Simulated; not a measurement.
# Run report: GaBH₂Cl, single-point calculation

System: GaBH₂Cl, multiplicity 2.
Method: r2SCAN/def2-SVP, UKS.

The geometry was optimised with PBE0/def2-SVP.

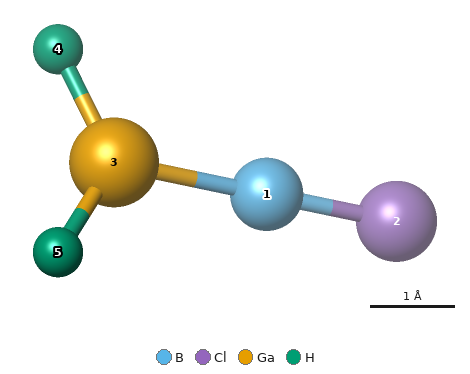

Figure 1. The input geometry (ball-and-stick view, seen at a tilt; atoms are numbered from 1 in the order of the input). Sticks mark near contacts. Bond lengths as drawn: B–Cl 1.70 Å, B–Ga 1.99 Å and Ga–H 1.56 Å.

The input:
```yaml
crystal:
  periodic: [false, false, false]
  atoms:
    - {symbol: B, position_ang: [0.454238, -0.448365, -0.527846]}
    - {symbol: Cl, position_ang: [0.624298, -2.119114, -0.767470]}
    - {symbol: Ga, position_ang: [0.254884, 1.516256, -0.247950]}
    - {symbol: H, position_ang: [-0.851316, 2.262927, -1.060184]}
    - {symbol: H, position_ang: [1.214096, 2.211795, 0.770449]}
basis:
  gaussian:
    orbitals: def2-SVP
magnetization:
  spin_polarized: true
  initial_magnetization: 1
hamiltonian:
  xc: r2scan
```

Run as:
```bash
dft run molecule.yaml --threads 1 --pin off --max-ram 3480MiB --events-out events.jsonl --progress --plain --runs-dir runs
```

What the program printed:
```
Functional definition: r2SCAN
  name "r2SCAN"
  parameter k0 = 0.174
  parameter k1 = 0.065
  parameter a1 = 4.9479
  exchange = r2scan_x(k0 = k0, k1 = k1, a1 = a1)
  correlation = r2scan_c
820 factors; their error is unknown
mean field evaluation 1: about -65593.7693 eV, gradient 2.0e1 eV
mean field evaluation 2: about -65592.9244 eV, gradient 2.6e1 eV
mean field evaluation 4: about -65595.4662 eV, gradient 1.7e0 eV
mean field evaluation 8: about -65595.4548 eV, gradient 5.8e-2 eV
mean field evaluation 16: about -65595.4548 eV, gradient 5.5e-5 eV
mean field -65595.45479678 eV, -2410.5885015854 hartree, gradient 5.5e-5 eV, S^2 0.756642; 1 other end points of the search recorded, 0 dependent functions left out
reference -65595.45480916 eV, -2410.5885020404 hartree; 28, 27 occupied and 46, 47 virtual orbitals, 820 factors
Total energy: -65595.45480916 eV, -2410.5885020404 hartree
```

Key numbers:

```json
{"quantity": "outcome", "value": "converged"}
{"quantity": "total energy", "value": "−2410.588502 hartree"}
{"quantity": "basis functions", "value": "74"}
{"quantity": "⟨S²⟩", "value": "0.757"}
{"quantity": "SCF solution under orbital rotations", "value": "stable"}
{"quantity": "hardware", "value": "1 thread of Arm Neoverse V2, 112 GiB of memory available, shared host"}
{"quantity": "wall time", "value": "8.7 s"}
{"quantity": "peak memory", "value": "0.16 GiB"}
```
